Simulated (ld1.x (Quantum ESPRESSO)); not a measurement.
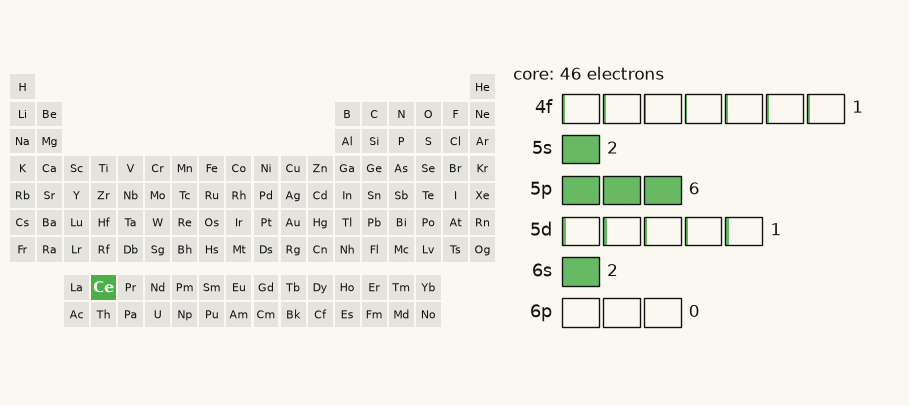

*Left, the place of cerium in the periodic table; right, the valence shells of the reference configuration: a box for each of the 2l + 1 orbitals, shaded by the share of the shell that is filled, with the electron count at the right.*

## Pseudopotential generation: Ce (part 1 of 2)

System: cerium (Ce, Z = 58), core [Kr] 4d10, reference valence 4f1 5s2 5p6 5d1 6s2 6p0, valence charge 12.
Method: TM potential, LDA (PZ), scalar-relativistic, made with ld1.x (Quantum ESPRESSO) 7.5.

**Input**
```
 &input
   title='Ce', zed=58., rel=1, dft='PZ', iswitch=3,
   config='[Xe] 4f1 5d1 6s2 6p0',
   nld=4, rlderiv=3.15, eminld=-5.0, emaxld=5.0, deld=0.02
 /
 &inputp
   pseudotype=2, tm=.true., lloc=2,
   nlcc=.true., rcore=0.75,
   file_pseudopw='Ce.UPF', file_wfcaegen='ae.wfc', file_wfcncgen='nc.wfc', file_beta='beta', file_chi='chi'
 /
4
5S  1  0   2.00   0.00  2.25  2.25  0.0
5P  2  1   6.00   0.00  2.70  2.70  0.0
4F  4  3   1.00   0.00  1.60  1.60  0.0
5D  3  2   1.00   0.00  2.90  2.90  0.0
 &test
   configts(1)='4f1 5s2 5p6 5d1 6s2 6p0'
 /
```

**Input of the test run**
```
 &input
   title='Ce', zed=58., rel=1, dft='PZ', iswitch=2,
   config='[Xe] 4f1 5d1 6s2 6p0'
 /
 &test
   file_pseudo='Ce.UPF', nconf=10,
   configts(1)='4f1 5s2 5p6 5d1 6s2 6p0',
   configts(2)='4f1 5s2 5p6 5d1 6s1 6p0',
   configts(3)='4f1 5s2 5p6 5d1 6s0 6p0',
   configts(4)='4f1 5s2 5p6 5d0 6s0 6p0',
   configts(5)='4f0 5s2 5p6 5d2 6s1 6p0',
   configts(6)='4f1 5s2 5p6 5d0 6s2 6p1',
   configts(7)='4f2 5s2 5p6 5d0 6s2 6p0',
   configts(8)='4f1 5s2 5p5 5d1 6s2 6p0',
   configts(9)='4f1 5s2 5p6 5d1 6s2 6p0', lsdts(9)=1,
   configts(10)='4f1 5s2 5p6 5d1 6s1 6p0', lsdts(10)=1
 /
```

Hardware: 1 CPU thread, shared host.

Launched with:
```bash
ld1.x < Ce.in > Ce.out
```

**Log**
```
     Program LD1 v.7.5
     --------------------------- All-electron run ----------------------------

     Ce
     scalar relativistic calculation

     atomic number is 58.00
     dft =PZ   lsd =0 sic =0 latt =0  beta=0.20 tr2=1.0E-14
     Exchange-correlation= PZ
                           (   1   1   0   0   0   0   0)
     mesh =1255 r(mesh) = 100.94310 a.u. xmin = -7.00 dx = 0.01250
     1 Ry =  13.60569312 eV, c = 137.03599908

     n l     nl                  e(Ry)          e(Ha)          e(eV)
     1 0     1S 1( 2.00)     -2956.8433     -1478.4216    -40229.9022
     2 0     2S 1( 2.00)      -473.5142      -236.7571     -6442.4895
     2 1     2P 1( 6.00)      -424.2900      -212.1450     -5772.7598
     3 0     3S 1( 2.00)      -101.9295       -50.9647     -1386.8211
     3 1     3P 1( 6.00)       -86.2732       -43.1366     -1173.8062
     4 0     4S 1( 2.00)       -20.5960       -10.2980      -280.2223
     4 1     4P 1( 6.00)       -15.4807        -7.7404      -210.6263
     3 2     3D 1(10.00)       -63.9749       -31.9874      -870.4224
     5 0     5S 1( 2.00)        -2.9931        -1.4965       -40.7227
     5 1     5P 1( 6.00)        -1.7124        -0.8562       -23.2990
     4 2     4D 1(10.00)        -8.1169        -4.0585      -110.4361
     4 3     4F 1( 1.00)        -0.4123        -0.2061        -5.6096
     5 2     5D 1( 1.00)        -0.2340        -0.1170        -3.1835
     6 0     6S 1( 2.00)        -0.2856        -0.1428        -3.8859
     6 1     6P 1( 0.00)        -0.1037        -0.0519        -1.4116

     final scf error:  9.7E-15 reached in  29 iterations

     Etot =  -17707.775999 Ry,   -8853.887999 Ha, -240926.566130 eV

     Ekin =   18764.819858 Ry,    9382.409929 Ha,  255308.380501 eV
     Encl =  -42907.120808 Ry,  -21453.560404 Ha, -583781.118502 eV
     Eh   =    6839.715353 Ry,    3419.857677 Ha,   93059.068145 eV
     Exc  =    -405.190403 Ry,    -202.595201 Ha,   -5512.896274 eV

     normalization and overlap integrals

     s(1S/1S) =  1.000000  <r> =   0.0246  <r2> =    0.0008  r(max) =   0.0158
     s(2S/2S) =  1.000000  <r> =   0.1053  <r2> =    0.0131  r(max) =   0.0887
     s(2P/2P) =  1.000000  <r> =   0.0924  <r2> =    0.0104  r(max) =   0.0717
     s(3S/3S) =  1.000000  <r> =   0.2790  <r2> =    0.0889  r(max) =   0.2534
     s(3P/3P) =  1.000000  <r> =   0.2770  <r2> =    0.0889  r(max) =   0.2502
     s(4S/4S) =  1.000000  <r> =   0.6377  <r2> =    0.4589  r(max) =   0.5928
     s(4P/4P) =  1.000000  <r> =   0.6752  <r2> =    0.5185  r(max) =   0.6154
     s(3D/3D) =  1.000000  <r> =   0.2537  <r2> =    0.0759  r(max) =   0.2049
     s(5S/5S) =  1.000000  <r> =   1.5148  <r2> =    2.5796  r(max) =   1.3697
     s(5P/5P) =  1.000000  <r> =   1.7601  <r2> =    3.5154  r(max) =   1.5327
     s(4D/4D) =  1.000000  <r> =   0.7448  <r2> =    0.6434  r(max) =   0.6551
     s(4F/4F) =  1.000000  <r> =   1.1023  <r2> =    1.6174  r(max) =   0.7061
     s(5D/5D) =  1.000000  <r> =   2.9467  <r2> =   10.4843  r(max) =   2.1751
     s(6S/6S) =  1.000000  <r> =   4.2993  <r2> =   20.9289  r(max) =   3.6769
     s(6P/6P) =  1.000000  <r> =   5.8231  <r2> =   38.7733  r(max) =   4.9016

     ------------------------ End of All-electron run ------------------------

     --------------------- Generating NC pseudopotential ---------------------

      Generating local pot.: lloc=2, matching radius rcloc =   2.9000

      Computing core charge for nlcc:

       r > 0.75 : true rho core
       r < 0.75 : rho core = a sin(br)/r    a=  57.10  b=   3.23

      Integrated core pseudo-charge :  22.75

      Wfc   5S  rcut= 2.258  Using Troullier-Martins method

      Wfc   5P  rcut= 2.690  Using Troullier-Martins method

      Wfc   4F  rcut= 1.591  Using Troullier-Martins method

     ------------------- End of pseudopotential generation -------------------

     --------------------------- All-electron run ----------------------------

     Ce
     scalar relativistic calculation

     atomic number is 58.00
     dft =PZ   lsd =0 sic =0 latt =0  beta=0.20 tr2=1.0E-14
     Exchange-correlation= PZ
                           (   1   1   0   0   0   0   0)
     mesh =1255 r(mesh) = 100.94310 a.u. xmin = -7.00 dx = 0.01250
     1 Ry =  13.60569312 eV, c = 137.03599908

     n l     nl                  e(Ry)          e(Ha)          e(eV)
     1 0     1S 1( 2.00)     -2956.8433     -1478.4216    -40229.9022
     2 0     2S 1( 2.00)      -473.5142      -236.7571     -6442.4895
     2 1     2P 1( 6.00)      -424.2900      -212.1450     -5772.7598
     3 0     3S 1( 2.00)      -101.9295       -50.9647     -1386.8211
     3 1     3P 1( 6.00)       -86.2732       -43.1366     -1173.8062
     4 0     4S 1( 2.00)       -20.5960       -10.2980      -280.2223
     4 1     4P 1( 6.00)       -15.4807        -7.7404      -210.6263
     3 2     3D 1(10.00)       -63.9749       -31.9874      -870.4224
     5 0     5S 1( 2.00)        -2.9931        -1.4965       -40.7227
     5 1     5P 1( 6.00)        -1.7124        -0.8562       -23.2990
     4 2     4D 1(10.00)        -8.1169        -4.0585      -110.4361
     4 3     4F 1( 1.00)        -0.4123        -0.2061        -5.6096
     5 2     5D 1( 1.00)        -0.2340        -0.1170        -3.1835
     6 0     6S 1( 2.00)        -0.2856        -0.1428        -3.8859
     6 1     6P 1( 0.00)        -0.1037        -0.0519        -1.4116

     final scf error:  9.7E-15 reached in  29 iterations

     Etot =  -17707.775999 Ry,   -8853.887999 Ha, -240926.566130 eV

     Ekin =   18764.819858 Ry,    9382.409929 Ha,  255308.380501 eV
     Encl =  -42907.120808 Ry,  -21453.560404 Ha, -583781.118502 eV
     Eh   =    6839.715353 Ry,    3419.857677 Ha,   93059.068145 eV
     Exc  =    -405.190403 Ry,    -202.595201 Ha,   -5512.896274 eV

     normalization and overlap integrals

     s(1S/1S) =  1.000000  <r> =   0.0246  <r2> =    0.0008  r(max) =   0.0158
     s(2S/2S) =  1.000000  <r> =   0.1053  <r2> =    0.0131  r(max) =   0.0887
     s(2P/2P) =  1.000000  <r> =   0.0924  <r2> =    0.0104  r(max) =   0.0717
     s(3S/3S) =  1.000000  <r> =   0.2790  <r2> =    0.0889  r(max) =   0.2534
     s(3P/3P) =  1.000000  <r> =   0.2770  <r2> =    0.0889  r(max) =   0.2502
     s(4S/4S) =  1.000000  <r> =   0.6377  <r2> =    0.4589  r(max) =   0.5928
     s(4P/4P) =  1.000000  <r> =   0.6752  <r2> =    0.5185  r(max) =   0.6154
     s(3D/3D) =  1.000000  <r> =   0.2537  <r2> =    0.0759  r(max) =   0.2049
     s(5S/5S) =  1.000000  <r> =   1.5148  <r2> =    2.5796  r(max) =   1.3697
     s(5P/5P) =  1.000000  <r> =   1.7601  <r2> =    3.5154  r(max) =   1.5327
     s(4D/4D) =  1.000000  <r> =   0.7448  <r2> =    0.6434  r(max) =   0.6551
     s(4F/4F) =  1.000000  <r> =   1.1023  <r2> =    1.6174  r(max) =   0.7061
     s(5D/5D) =  1.000000  <r> =   2.9467  <r2> =   10.4843  r(max) =   2.1751
     s(6S/6S) =  1.000000  <r> =   4.2993  <r2> =   20.9289  r(max) =   3.6769
     s(6P/6P) =  1.000000  <r> =   5.8231  <r2> =   38.7733  r(max) =   4.9016

     ------------------------ End of All-electron run ------------------------

     Computing logarithmic derivative in   3.14504

       Warning: n=4, l=3 expected 0 nodes, found 1
       Setting wfc to zero for this iteration
       (This warning will only be printed once per wavefunction)

       Warning: n=1, l=0 expected 0 nodes, found 1
       Setting wfc to zero for this iteration
       (This warning will only be printed once per wavefunction)

     Computing logarithmic derivative in   3.14504
     Computing the partial wave expansion
     R is outside the sphere for l=    0 j= 0.00
     R is outside the sphere for l=    1 j= 0.00
       no projector for channel:   2
     R is outside the sphere for l=    3 j= 0.00

     ---------------------- Testing the pseudopotential ----------------------

     Ce
     scalar relativistic calculation

     atomic number is 58.00   valence charge is 12.00
     dft =PZ   lsd =0 sic =0 latt =0  beta=0.20 tr2=1.0E-14
     mesh =1255 r(mesh) = 100.94310 xmin = -7.00 dx = 0.01250

     n l     nl             e AE (Ry)        e PS (Ry)    De AE-PS (Ry)
     4 3     4F   1( 1.00)       -0.41230       -0.41230       -0.00000
     1 0     5S   1( 2.00)       -2.99306       -2.99306        0.00000
     2 1     5P   1( 6.00)       -1.71244       -1.71244        0.00000
     3 2     5D   1( 1.00)       -0.23398       -0.23398        0.00000
     2 0     6S   1( 2.00)       -0.28561       -0.25043       -0.03518  !
     3 1     6P   1( 0.00)       -0.10375       -0.11197        0.00822  !

     eps = 7.9E-15  iter = 16

     Etot =  -17707.775999 Ry,   -8853.887999 Ha, -240926.566130 eV
     Etotps =  -134.277993 Ry,     -67.138997 Ha,   -1826.945168 eV

     Ekin =      33.867434 Ry,      16.933717 Ha,     460.789917 eV
     Encl =    -145.355423 Ry,     -72.677712 Ha,   -1977.661285 eV
     Ehrt =      62.381853 Ry,      31.190926 Ha,     848.748344 eV
     Ecxc =     -70.278968 Ry,     -35.139484 Ha,    -956.194074 eV
     (Ecc =     -56.333965 Ry,     -28.166983 Ha,    -766.462642 eV)
     Epseu=     -14.892888 Ry,      -7.446444 Ha,    -202.628070 eV

     ---------------------- End of pseudopotential test ----------------------
```

**Output of the test run (extracts)**
```
     ---------------------- Testing the pseudopotential ----------------------

     Ce
     scalar relativistic calculation

     atomic number is 58.00   valence charge is 12.00
     dft =PZ   lsd =0 sic =0 latt =0  beta=0.20 tr2=1.0E-14
     mesh =1255 r(mesh) = 100.94310 xmin = -7.00 dx = 0.01250

     n l     nl             e AE (Ry)        e PS (Ry)    De AE-PS (Ry)
     4 3     4F   1( 1.00)       -0.41230       -0.41230       -0.00000
     1 0     5S   1( 2.00)       -2.99306       -2.99306        0.00000
     2 1     5P   1( 6.00)       -1.71244       -1.71244        0.00000
     3 2     5D   1( 1.00)       -0.23398       -0.23398        0.00000
     2 0     6S   1( 2.00)       -0.28561       -0.25043       -0.03518  !
     3 1     6P   1( 0.00)       -0.10375       -0.11197        0.00822  !

     eps = 8.0E-15  iter = 16

     Etot =  -17707.775999 Ry,   -8853.887999 Ha, -240926.566130 eV
     Etotps =  -134.277993 Ry,     -67.138997 Ha,   -1826.945167 eV

     Ekin =      33.867434 Ry,      16.933717 Ha,     460.789919 eV
     Encl =    -145.355423 Ry,     -72.677712 Ha,   -1977.661285 eV
     Ehrt =      62.381853 Ry,      31.190926 Ha,     848.748344 eV
     Ecxc =     -70.278968 Ry,     -35.139484 Ha,    -956.194075 eV
     (Ecc =     -56.333965 Ry,     -28.166983 Ha,    -766.462642 eV)
     Epseu=     -14.892888 Ry,      -7.446444 Ha,    -202.628070 eV

     ---------------------- End of pseudopotential test ----------------------

     ---------------------- Testing the pseudopotential ----------------------

     Ce
     scalar relativistic calculation

     atomic number is 58.00   valence charge is 12.00
     dft =PZ   lsd =0 sic =0 latt =0  beta=0.20 tr2=1.0E-14
     mesh =1255 r(mesh) = 100.94310 xmin = -7.00 dx = 0.01250

     n l     nl             e AE (Ry)        e PS (Ry)    De AE-PS (Ry)
     4 3     4F   1( 1.00)       -0.85206       -0.82944       -0.02262  !
     1 0     5S   1( 2.00)       -3.43255       -3.41072       -0.02183  !
     2 1     5P   1( 6.00)       -2.15005       -2.12927       -0.02077  !
     3 2     5D   1( 1.00)       -0.64338       -0.63166       -0.01172  !
     2 0     6S   1( 1.00)       -0.64334       -0.60097       -0.04237  !
     3 1     6P   1( 0.00)       -0.41272       -0.43672        0.02400  !

     eps = 9.7E-15  iter = 10

     Etot =  -17707.315127 Ry,   -8853.657563 Ha, -240920.295646 eV
     Etotps =  -133.856217 Ry,     -66.928108 Ha,   -1821.206611 eV
     dEtot_ae =       0.460872 Ry
     dEtot_ps =       0.421776 Ry,   Delta E=       0.039096 Ry

     Ekin =      33.773984 Ry,      16.886992 Ha,     459.518465 eV
     Encl =    -140.424673 Ry,     -70.212336 Ha,   -1910.575002 eV
     Ehrt =      57.655025 Ry,      28.827513 Ha,     784.436581 eV
     Ecxc =     -69.937759 Ry,     -34.968879 Ha,    -951.551685 eV
     (Ecc =     -56.333965 Ry,     -28.166983 Ha,    -766.462642 eV)
     Epseu=     -14.922795 Ry,      -7.461398 Ha,    -203.034970 eV

     ---------------------- End of pseudopotential test ----------------------

     ---------------------- Testing the pseudopotential ----------------------

     Ce
     scalar relativistic calculation

     atomic number is 58.00   valence charge is 12.00
     dft =PZ   lsd =0 sic =0 latt =0  beta=0.20 tr2=1.0E-14
     mesh =1255 r(mesh) = 100.94310 xmin = -7.00 dx = 0.01250

     n l     nl             e AE (Ry)        e PS (Ry)    De AE-PS (Ry)
     4 3     4F   1( 1.00)       -1.36104       -1.30740       -0.05364  !
     1 0     5S   1( 2.00)       -3.94017       -3.88923       -0.05094  !
     2 1     5P   1( 6.00)       -2.65311       -2.60558       -0.04753  !
     3 2     5D   1( 1.00)       -1.10481       -1.08175       -0.02306  !
     2 0     6S   1( 0.00)       -1.02373       -0.98926       -0.03447  !
     3 1     6P   1( 0.00)       -0.74112       -0.80592        0.06479  !

     eps = 2.2E-16  iter =  9

     Etot =  -17706.481184 Ry,   -8853.240592 Ha, -240908.949274 eV
     Etotps =  -133.063547 Ry,     -66.531774 Ha,   -1810.421790 eV
     dEtot_ae =       1.294815 Ry
     dEtot_ps =       1.214446 Ry,   Delta E=       0.080369 Ry

     Ekin =      33.561696 Ry,      16.780848 Ha,     456.630137 eV
     Encl =    -134.763673 Ry,     -67.381837 Ha,   -1833.553182 eV
     Ehrt =      52.671658 Ry,      26.335829 Ha,     716.634419 eV
     Ecxc =     -69.560698 Ry,     -34.780349 Ha,    -946.421504 eV
     (Ecc =     -56.333965 Ry,     -28.166983 Ha,    -766.462642 eV)
     Epseu=     -14.972531 Ry,      -7.486265 Ha,    -203.711660 eV

     ---------------------- End of pseudopotential test ----------------------

     ---------------------- Testing the pseudopotential ----------------------

     Ce
     scalar relativistic calculation

     atomic number is 58.00   valence charge is 12.00
     dft =PZ   lsd =0 sic =0 latt =0  beta=0.20 tr2=1.0E-14
     mesh =1255 r(mesh) = 100.94310 xmin = -7.00 dx = 0.01250

     n l     nl             e AE (Ry)        e PS (Ry)    De AE-PS (Ry)
     4 3     4F   1( 1.00)       -2.13017       -2.05134       -0.07883  !
     1 0     5S   1( 2.00)       -4.69669       -4.62871       -0.06797  !
     2 1     5P   1( 6.00)       -3.38786       -3.32758       -0.06028  !
     3 2     5D   1( 0.00)       -1.74963       -1.72209       -0.02754  !
     2 0     6S   1( 0.00)       -1.52086       -1.48445       -0.03641  !
     3 1     6P   1( 0.00)       -1.17319       -1.28813        0.11493  !

     eps = 6.8E-15  iter =  9

     Etot =  -17705.059867 Ry,   -8852.529934 Ha, -240889.611280 eV
     Etotps =  -131.667740 Ry,     -65.833870 Ha,   -1791.430867 eV
     dEtot_ae =       2.716131 Ry
     dEtot_ps =       2.610253 Ry,   Delta E=       0.105879 Ry

     Ekin =      32.464949 Ry,      16.232474 Ha,     441.708132 eV
     Encl =    -125.679487 Ry,     -62.839743 Ha,   -1709.956528 eV
     Ehrt =      45.633681 Ry,      22.816841 Ha,     620.877861 eV
     Ecxc =     -68.918466 Ry,     -34.459233 Ha,    -937.683504 eV
     (Ecc =     -56.333965 Ry,     -28.166983 Ha,    -766.462642 eV)
     Epseu=     -15.168417 Ry,      -7.584209 Ha,    -206.376829 eV

     ---------------------- End of pseudopotential test ----------------------

     ---------------------- Testing the pseudopotential ----------------------

     Ce
     scalar relativistic calculation

     atomic number is 58.00   valence charge is 12.00
     dft =PZ   lsd =0 sic =0 latt =0  beta=0.20 tr2=1.0E-14
     mesh =1255 r(mesh) = 100.94310 xmin = -7.00 dx = 0.01250

     n l     nl             e AE (Ry)        e PS (Ry)    De AE-PS (Ry)
     4 3     4F   1( 0.00)       -1.31198       -1.28047       -0.03152  !
     1 0     5S   1( 2.00)       -3.68816       -3.68815       -0.00002
     2 1     5P   1( 6.00)       -2.35100       -2.34179       -0.00921  !
     3 2     5D   1( 2.00)       -0.73565       -0.71611       -0.01954  !
     2 0     6S   1( 1.00)       -0.67792       -0.62152       -0.05640  !
     3 1     6P   1( 0.00)       -0.43191       -0.46774        0.03583  !

     eps = 1.5E-15  iter = 10

     Etot =  -17706.924760 Ry,   -8853.462380 Ha, -240914.984430 eV
     Etotps =  -133.478478 Ry,     -66.739239 Ha,   -1816.067209 eV
     dEtot_ae =       0.851239 Ry
     dEtot_ps =       0.799515 Ry,   Delta E=       0.051724 Ry

     Ekin =      18.232046 Ry,       9.116023 Ha,     248.059625 eV
     Encl =    -137.690335 Ry,     -68.845168 Ha,   -1873.372445 eV
     Ehrt =      55.504846 Ry,      27.752423 Ha,     755.181907 eV
     Ecxc =     -68.914943 Ry,     -34.457471 Ha,    -937.635561 eV
     (Ecc =     -56.333965 Ry,     -28.166983 Ha,    -766.462642 eV)
     Epseu=      -0.610093 Ry,      -0.305046 Ha,      -8.300734 eV

     ---------------------- End of pseudopotential test ----------------------

     ---------------------- Testing the pseudopotential ----------------------

     Ce
     scalar relativistic calculation

     atomic number is 58.00   valence charge is 12.00
     dft =PZ   lsd =0 sic =0 latt =0  beta=0.20 tr2=1.0E-14
     mesh =1255 r(mesh) = 100.94310 xmin = -7.00 dx = 0.01250

     n l     nl             e AE (Ry)        e PS (Ry)    De AE-PS (Ry)
     4 3     4F   1( 1.00)       -0.63666       -0.61010       -0.02657  !
     1 0     5S   1( 2.00)       -3.21405       -3.19403       -0.02002  !
     2 1     5P   1( 6.00)       -1.92149       -1.90439       -0.01709  !
     3 2     5D   1( 0.00)       -0.38488       -0.37159       -0.01329  !
     2 0     6S   1( 2.00)       -0.37502       -0.31673       -0.05829  !
     3 1     6P   1( 1.00)       -0.16363       -0.16330       -0.00033

     eps = 6.4E-15  iter = 15

     Etot =  -17707.601534 Ry,   -8853.800767 Ha, -240924.192411 eV
     Etotps =  -134.113619 Ry,     -67.056810 Ha,   -1824.708748 eV
     dEtot_ae =       0.174465 Ry
     dEtot_ps =       0.164374 Ry,   Delta E=       0.010091 Ry

     Ekin =      33.397179 Ry,      16.698590 Ha,     454.391771 eV
     Encl =    -142.731573 Ry,     -71.365787 Ha,   -1941.961987 eV
     Ehrt =      60.316588 Ry,      30.158294 Ha,     820.648983 eV
     Ecxc =     -70.101840 Ry,     -35.050920 Ha,    -953.784128 eV
     (Ecc =     -56.333965 Ry,     -28.166983 Ha,    -766.462642 eV)
     Epseu=     -14.993972 Ry,      -7.496986 Ha,    -204.003387 eV
```

(Continued in part 2.) Outcome of the run: generated; the pseudo-atom misses its reference levels by up to 0.48 eV (6s, which has no pseudo-wave of its own); ld1.x warns of wrong node counts.

Time and hardware: the run behind this took 6.2 s (wall time) on one thread (processor not recorded).
